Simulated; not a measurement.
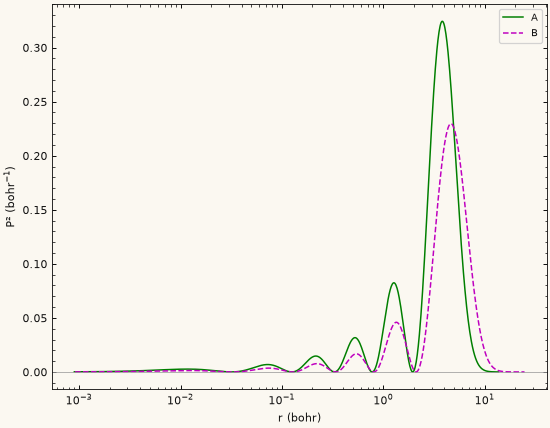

Two nuclei with the same 55 electrons, [Xe] 6s1 (high spin), were computed: Ba⁺; Cs. Level of theory: scalar-relativistic Kohn-Sham, LDA (Slater exchange, Perdew-Wang correlation), spin-polarised, spherical densities, finite nucleus. Computed with the in-house radial solver.

The plot shows P² of the 6s up orbital in both runs (large components where relativistic).

### Assign A and B.

A is Ba⁺ (⟨r⟩ = 4.25 bohr, eigenvalue −8.06 eV); B is Cs (⟨r⟩ = 5.48 bohr, eigenvalue −2.39 eV). The larger nuclear charge pulls the orbital in.

Cost: of two timed runs behind this, the shorter took 6.9 s of wall time and the longer 9 s, on one thread (processor not recorded).
